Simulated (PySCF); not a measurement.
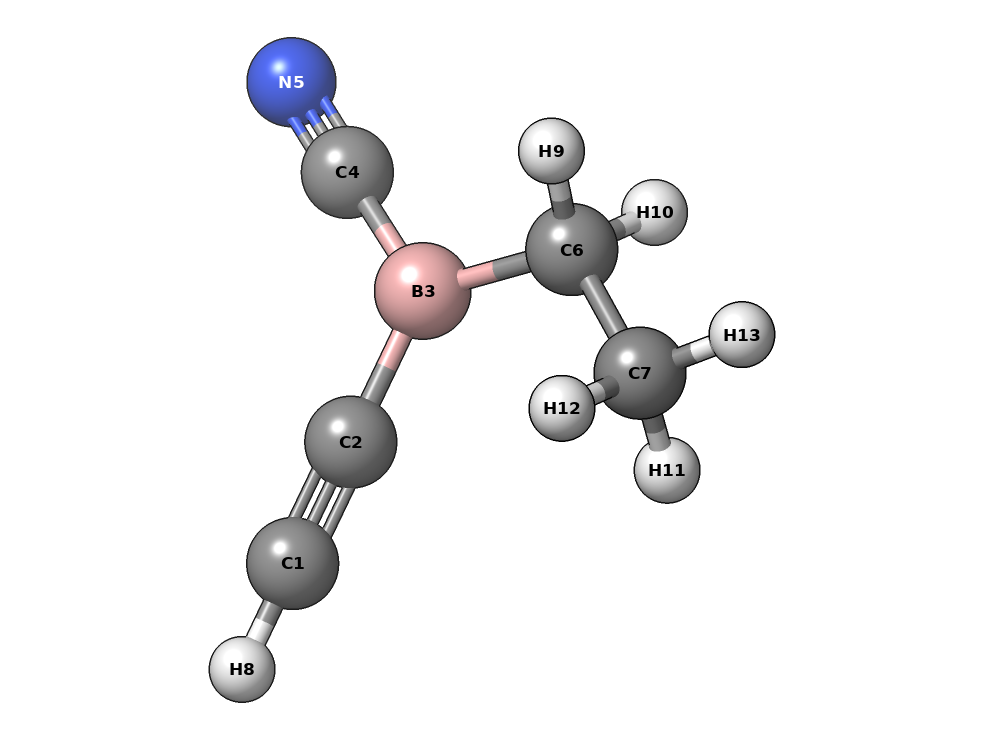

The computed structure is the end point of a GFN2-xTB optimisation. No frequency run is at hand to confirm it as a minimum. Electric field gradients from the ground-state density, B3LYP/pcJ-1 (PySCF 2.14.0), non-relativistic apart from any core potentials.

Give the largest field-gradient component, the quadrupole coupling constant and the asymmetry for 11B at B3 (Q = 40.59 mb), 14N at N5 (Q = 20.44 mb).

| atom | V_zz (a.u.) | e²qQ/h (MHz) | η |
| --- | --- | --- | --- |
| B3 | 0.486 | 4.64 | 0.28 |
| N5 | −1.146 | −5.50 | 0.38 |

The geometry is semi-empirical. Around B such bond lengths and angles can be off by a tenth of an ångström or more and by several degrees, and values that hang on the shape move with them.

Time and hardware: the B3LYP/pcJ-1 indirect spin-spin coupling run behind this (13 atoms in its input) took 71 s of wall time on one thread of Arm Neoverse N1, with a peak memory of 0.98 GiB. The host was shared, so the time is rough.
